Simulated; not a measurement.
**Run report: C3H12AlN (charge +1), single-point calculation**

System: C3H12AlN, charge +1, multiplicity 2.
Method: r2SCAN/def2-SVP, UKS.

The geometry was optimised with PBE0/def2-SVP.

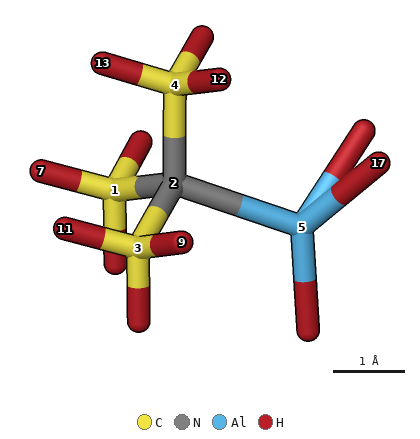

**Figure 1.** The structure (stick view, seen at a tilt; atoms are numbered from 1 in the order of the input). Sticks mark near contacts.

Input file
```yaml
basis:
  gaussian:
    orbitals: def2-SVP
crystal:
  periodic: [false, false, false]
  atoms:
    - {symbol: C, position_ang: [-0.382767, 0.349292, -1.480105]}
    - {symbol: "N", position_ang: [0.111485, -0.001909, -0.121408]}
    - {symbol: C, position_ang: [1.435793, 0.634756, 0.109637]}
    - {symbol: C, position_ang: [0.225977, -1.476384, 0.012747]}
    - {symbol: Al, position_ang: [-1.155302, 0.760567, 1.180555]}
    - {symbol: H, position_ang: [-0.486190, 1.440080, -1.573218]}
    - {symbol: H, position_ang: [0.331040, -0.004575, -2.240220]}
    - {symbol: H, position_ang: [-1.356216, -0.129079, -1.661494]}
    - {symbol: H, position_ang: [1.811033, 0.370685, 1.108935]}
    - {symbol: H, position_ang: [1.348243, 1.727664, 0.027044]}
    - {symbol: H, position_ang: [2.156817, 0.279546, -0.642906]}
    - {symbol: H, position_ang: [0.586115, -1.734841, 1.017882]}
    - {symbol: H, position_ang: [0.938315, -1.862724, -0.732100]}
    - {symbol: H, position_ang: [-0.753233, -1.945682, -0.154155]}
    - {symbol: H, position_ang: [-1.324027, 2.310080, 1.123185]}
    - {symbol: H, position_ang: [-2.271795, -0.432980, 1.540141]}
    - {symbol: H, position_ang: [-1.215291, -0.284497, 2.485450]}
total_charge: 1
magnetization:
  spin_polarized: true
  initial_magnetization: 1
hamiltonian:
  xc: {name: r2SCAN}
```

Run on 8 threads of Arm Neoverse V2, 24 GiB of memory available, shared host.

Command:
```bash
dft run in.yaml --threads 8 --pin off --max-ram 17400MiB --events-out events.jsonl --progress --plain --runs-dir runs
```

The program's output
```
Functional definition: r2SCAN
  name "r2SCAN"
  parameter k0 = 0.174
  parameter k1 = 0.065
  parameter a1 = 4.9479
  exchange = r2scan_x(k0 = k0, k1 = k1, a1 = a1)
  correlation = r2scan_c
1535 factors; their error is unknown
mean field evaluation 1: about -11361.8040 eV, gradient 5.3e1 eV
mean field evaluation 2: about -11328.4080 eV, gradient 8.9e1 eV
mean field evaluation 4: about -11375.7513 eV, gradient 5.2e0 eV
mean field evaluation 8: about -11375.9088 eV, gradient 3.3e-1 eV
mean field evaluation 16: about -11375.8265 eV, gradient 7.2e-4 eV
mean field -11375.82654756 eV, -418.0539148108 hartree, gradient 3.7e-5 eV, S^2 0.754726; 0 other end points of the search recorded, 0 dependent functions left out
reference -11375.82656217 eV, -418.0539153474 hartree; 25, 24 occupied and 109, 110 virtual orbitals, 1535 factors
Total energy: -11375.82656217 eV, -418.0539153474 hartree
```

Summary

| quantity | value |
| --- | --- |
| outcome | converged |
| total energy | −418.053915 hartree |
| basis functions | 134 |
| ⟨S²⟩ | 0.755 |
| SCF solution under orbital rotations | stable |
| wall time | 3.3 s (CPU time 21 s) |
| peak memory | 0.32 GiB |
